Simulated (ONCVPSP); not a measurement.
C: pseudopotential generation

System: carbon (C, Z = 6), core [He], reference valence 2s2 2p1.75 (an ion of charge +0.25), valence charge 4.
Method: ONCV potential, LDA (Perdew-Wang 92), scalar-relativistic, made with ONCVPSP 4.0.1.

**Input file**
```
# ATOM AND REFERENCE CONFIGURATION
# atsym  z   nc   nv     iexc    psfile
  C 6.00    1    2  -001012      upf
#
#   n    l    f
    1    0    2.00
    2    0    2.00
    2    1    1.75
#
# PSEUDOPOTENTIAL AND OPTIMIZATION
# lmax
    1
#
#   l,   rc,      ep,       ncon, nbas, qcut
    0    0.85    0.00    4    8    8.30
    1    2.35    0.00    4    9    4.80
#
# LOCAL POTENTIAL
# lloc, lpopt,  rc(5),   dvloc0
    4    5    0.55    1.00
#
# VANDERBILT-KLEINMAN-BYLANDER PROJECTORs
# l, nproj, debl
    0    2    1.40
    1    2    3.70
#
# MODEL CORE CHARGE
# icmod, fcfact, rcfact
    3    5.00    1.25
#
# LOG DERIVATIVE ANALYSIS
# epsh1, epsh2, depsh
   -2.00    5.00    0.02
#
# OUTPUT GRID
# rlmax, drl
    6.00    0.01
#
# TEST CONFIGURATIONS
# ncnf
    4
# nvcnf
#   n    l    f
    2
    2    0    2.00
    2    1    2.00
#
    2
    2    0    2.00
    2    1    1.00
#
    2
    2    0    2.00
    2    1    0.00
#
    2
    2    0    2.00
    2    1    1.50
#
```

Hardware: 1 CPU thread, shared host.

Launched with:
```bash
oncvpsp.x < C.dat > C.out
```

**Log (extracts)**
```
ONCVPSP  (Optimized Norm-Conservinng Vanderbilt PSeudopotential)
scalar-relativistic version 4.0.1

#   n    l    f        energy (Ha)
    1    0    2.00    -1.0070804E+01
    2    0    2.00    -6.0040912E-01
    2    1    1.75    -2.9457365E-01

Reference configufation results
  iterations    23
  all-electron total energy (Ha)   -3.73790788D+01

Begin loop to  construct optimized pseudo wave functions
and semi-local pseudopoentials for all angular momenta

   Wellstate for l =  0  n =  3
     eigenvalue =   0.7996
     asymptotic potential =   1.2996
     half-point radius =  2.8930

Calculating optimized projector #   1

 for l=   0

    Fraction of norm inside rc  0.124645
    Optimizing pswf for qcut=   8.30 a_B^-1,  ecut=  34.42 Ha
    Residual kinetic energy error=  5.47D-04 Ha

    Energy error per electron        Cutoff
         Ha          eV             Ha
         0.01000     0.27211       12.26
         0.00100     0.02721       20.19
         0.00010     0.00272      206.20
         0.00001     0.00027      254.66

Calculating optimized projector #   2

 for l=   0

    Fraction of norm inside rc  0.063400
    Optimizing pswf for qcut=   8.30 a_B^-1,  ecut=  34.42 Ha
    Residual kinetic energy error=  1.40D-03 Ha

    Energy error per electron        Cutoff
         Ha          eV             Ha
         0.01000     0.27211       17.21
         0.00100     0.02721       40.00
         0.00010     0.00272      283.06
         0.00001     0.00027      339.50

   Wellstate for l =  1  n =  5
     eigenvalue =   3.4054
     asymptotic potential =   3.9054
     half-point radius =  3.7798

Calculating optimized projector #   1

 for l=   1

    Fraction of norm inside rc  0.798325
    Optimizing pswf for qcut=   4.79 a_B^-1,  ecut=  11.49 Ha
    Residual kinetic energy error=  6.51D-05 Ha

    Energy error per electron        Cutoff
         Ha          eV             Ha
         0.01000     0.27211        7.14
         0.00100     0.02721        9.24
         0.00010     0.00272       11.62
         0.00001     0.00027       41.24

Calculating optimized projector #   2

 for l=   1

    Fraction of norm inside rc  0.200955
    Optimizing pswf for qcut=   4.79 a_B^-1,  ecut=  11.49 Ha
    Residual kinetic energy error=  9.20D-03 Ha

    Energy error per electron        Cutoff
         Ha          eV             Ha
         0.01000     0.27211       11.58
         0.00100     0.02721       43.44
         0.00010     0.00272       63.60
         0.00001     0.00027       81.43

Construct Vanderbilt / Kleinmman-Bylander projectors

B matrix Hermiticity error, ll=   0
   1   2    4.4597E-05

  Orthonormal projector coefficients -3.4144E+01  6.2804E+00

B matrix Hermiticity error, ll=   1
   1   2    1.7520E-05

  Orthonormal projector coefficients -2.9383E+01 -1.0647E+00

Model core correction analysis
  based on d2Exc/dn_idn_j

d2excae - all-electron derivatives

   -5.087676D-02   -4.520882D-02
   -4.521156D-02   -4.351221D-02

d2excps - pseudofunction derivatives with no core correction

   -5.294805D-02   -4.852038D-02
   -4.852253D-02   -4.571708D-02

rms 2nd derivative error    2.787495E-03

rmatch, rhocmatch    0.5924    2.0187

Teter function model core charge with specified parameters

d2excps - pseudofunction derivatives with core correction

   -5.111730D-02   -4.727217D-02
   -4.727375D-02   -4.482553D-02

rms 2nd derivative error    1.604111E-03

Pseudoatom total energy   -5.240130

Diagnostic tests using Vanderbilt-Kleinman-Bylander pseudopotentials
  1 or more projectors used as specified by nproj input data

   l    rcore       rmatch      e in        delta e   norm test  slope test

   0   0.8532584   0.8791652  -0.6004091   0.0000022   1.0000344   1.0000250
   0   0.8532584   0.8791652   0.7995909   0.0000391   1.0001515   1.0001515

   1   2.3590509   2.4306768  -0.2945736  -0.0000008   0.9999957   0.9999993
   1   2.3590509   2.4306768   3.4054264   0.0000139   0.9999772   0.9999772

 Testing for bound ghosts
   n   l    E NL Schr. Eq   E Basis Diag.   E Cutoff

       0                       -7.427571    356.41  WARNING - GHOST(-)
   1   0       -0.600407       -0.419629    356.41

       1                      -17.579907     70.99  WARNING - GHOST(-)
   2   1       -0.294574       -0.294248     70.99

 Testing for highly-localized positive-energy ghosts
       l    <radius>/rc     E Basis Diag.   E Cutoff

Test configuration 0

   n   l     f        eae           eps        diff
   1   0  2.0000  -10.07080449
   2   0  2.0000   -0.60040912   -0.60040696    2.16D-06
   2   1  1.7500   -0.29457365   -0.29457442   -7.69D-07

    Total energies and differences
      AE_ref= -3.73790788D+01  AE_tst= -3.73790788D+01  dif=  0.00D+00
      PS_ref= -5.24013043D+00  PS_tst= -5.24013043D+00  dif=  2.66D-15
      PSP excitation error= -2.66D-15

Test configuration 1

   n   l     f        eae           eps        diff
   1   0  2.0000   -9.95196901
   2   0  2.0000   -0.50123527   -0.50098119    2.54D-04
   2   1  2.0000   -0.19902925   -0.19954172   -5.12D-04

    Total energies and differences
      AE_ref= -3.73790788D+01  AE_tst= -3.74405939D+01  dif= -6.15D-02
      PS_ref= -5.24013043D+00  PS_tst= -5.30172624D+00  dif= -6.16D-02
      PSP excitation error=  8.06D-05

Test configuration 2

   n   l     f        eae           eps        diff
   1   0  2.0000  -10.50401816
   2   0  2.0000   -0.94092364   -0.93828612    2.64D-03
   2   1  1.0000   -0.62915546   -0.62154050    7.61D-03

    Total energies and differences
      AE_ref= -3.73790788D+01  AE_tst= -3.70369137D+01  dif=  3.42D-01
      PS_ref= -5.24013043D+00  PS_tst= -4.90012061D+00  dif=  3.40D-01
      PSP excitation error=  2.16D-03

Test configuration 3

   n   l     f        eae           eps        diff
   1   0  2.0000  -11.24411503
   2   0  2.0000   -1.47620967   -1.45619997    2.00D-02

    Total energies and differences
      AE_ref= -3.73790788D+01  AE_tst= -3.61454348D+01  dif=  1.23D+00
      PS_ref= -5.24013043D+00  PS_tst= -4.03011251D+00  dif=  1.21D+00
      PSP excitation error=  2.36D-02

Test configuration 4

   n   l     f        eae           eps        diff
   1   0  2.0000  -10.20284595
   2   0  2.0000   -0.70721542   -0.70702022    1.95D-04
   2   1  1.5000   -0.39851188   -0.39716279    1.35D-03

    Total energies and differences
      AE_ref= -3.73790788D+01  AE_tst= -3.72926126D+01  dif=  8.65D-02
      PS_ref= -5.24013043D+00  PS_tst= -5.15381027D+00  dif=  8.63D-02
      PSP excitation error=  1.46D-04
```

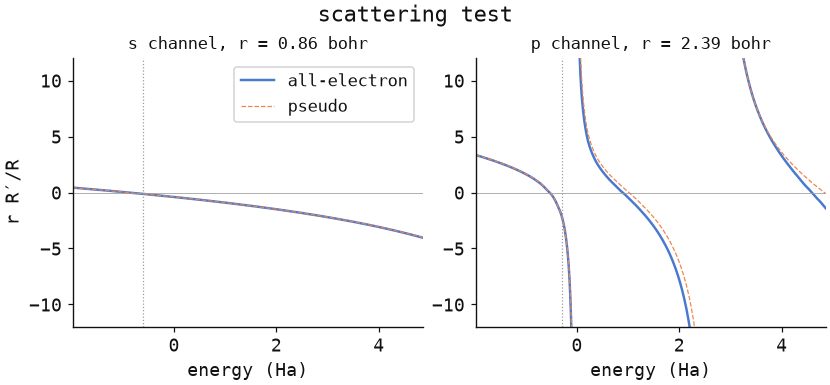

Logarithmic derivatives r R′/R at the test radius against energy, all-electron atom (solid) and pseudo-atom (dashed). Here R(r) is the radial function. The dotted line marks the reference energy of the channel. Not drawn: d: not judged; f: not judged.

- Ghost states: the plot shows none: pseudo and all-electron curves have the same branches in all channels drawn. The separate test gives: GHOST(-) flagged for s at -202.1 eV, p at -478.4 eV; no localised positive-energy state flagged. The bound ghosts lie below the range of the plot.
- Zeros of the logarithmic derivative: s: all-electron -0.9 Ha, pseudo -0.9 Ha; p: all-electron -0.5, 0.9 and 4.6 Ha, pseudo -0.5, 1.0 and 4.8 Ha.

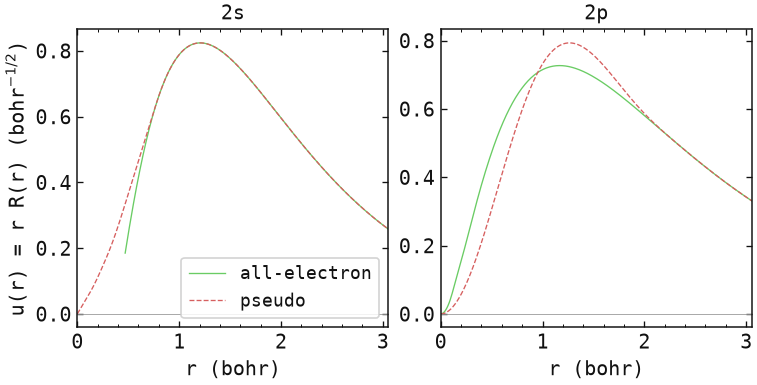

Partial waves u(r) = r R(r), all-electron (solid) and pseudo (dashed). The innermost oscillations of some all-electron curves aren't drawn. Reference configuration 2s2 2p1.75.

- Matching radii: 2s at 0.85 bohr; 2p at 2.35 bohr. The curves merge smoothly, so the plot gives these only roughly.
- Nodes of the pseudo-waves: 2s has no node; 2p has no node. The potential isn't sound: its ghost test gives GHOST(-) flagged for s at -202.1 eV, p at -478.4 eV; no localised positive-energy state flagged.

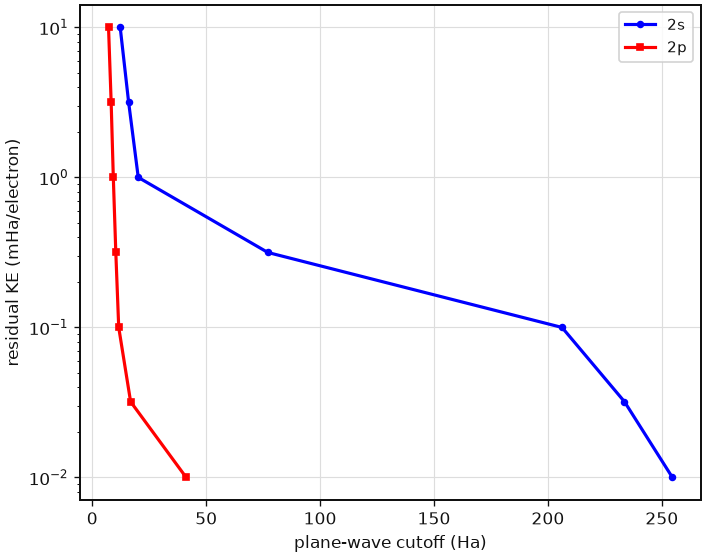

Residual kinetic energy of the pseudo-waves (the first of each channel, and further valence shells) beyond the plane-wave cutoff, as the generator prints it.

- Cutoffs for the occupied states: 20 Ha for 1 mHa and 206 Ha for 0.1 mHa per electron. The first is set by 2s.
- Hardest wave at 1 mHa per electron: 2s, with rc = 0.85 bohr and qcut = 8.3 1/bohr. The optimisation minimises, but can't always remove, the kinetic energy above qcut²/2 = 34.4 Ha, and a larger rc would as a rule soften the wave at some cost in transferability.
- Cutoffs for 1 mHa per electron: 2s: 20 Ha; 2p: 9.2 Ha.

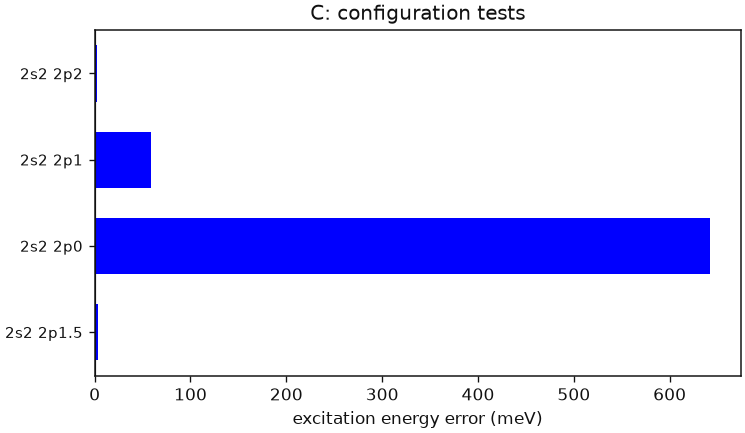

Errors, all-electron minus pseudo, of the energies of valence configurations relative to the unpolarised reference 2s2 2p1.75.

- Worst configuration: 2s2 2p0 (charge +2): the error is +642 meV on an all-electron energy of +33.57 eV relative to the reference, or 1.9 %.
- Errors in meV: 2s2 2p2: +2.2; 2s2 2p1: +59; 2s2 2p0: +642; 2s2 2p1.5: +4.0.
- Configurations within 10 meV and within 50 meV: 2 and 2 of 4.

**Key numbers**

- outcome: generated, with a ghost state
- cutoffs needed: 20 Ha and 206 Ha (the cutoffs at which the residual kinetic energy of the hardest occupied pseudo-wave falls to 1 and 0.1 mHa per electron)
- ghost test: GHOST(-) flagged for s at -202.1 eV, p at -478.4 eV; no localised positive-energy state flagged
- largest excitation error: +642 meV (all-electron minus pseudo) for 2s2 2p0, out of 4 test configurations
- rms error of d²Exc/dni dnj: 2.79 mHa without and 1.60 mHa with the model core
- range over which the phases arctan(r R′/R) at the test radius agree within 0.05 rad (a looser test near the poles than one of phase shifts): s: over the whole range computed; p: up to about 0.4 Ha; d: not judged, local potential alone; f: not judged, local potential alone
- wall time: 2.7 s

**Remarks**

The potential has a bound ghost state, so it can't be used as it stands. An excitation error of 642 meV in its own tests makes this a poorly transferable potential.
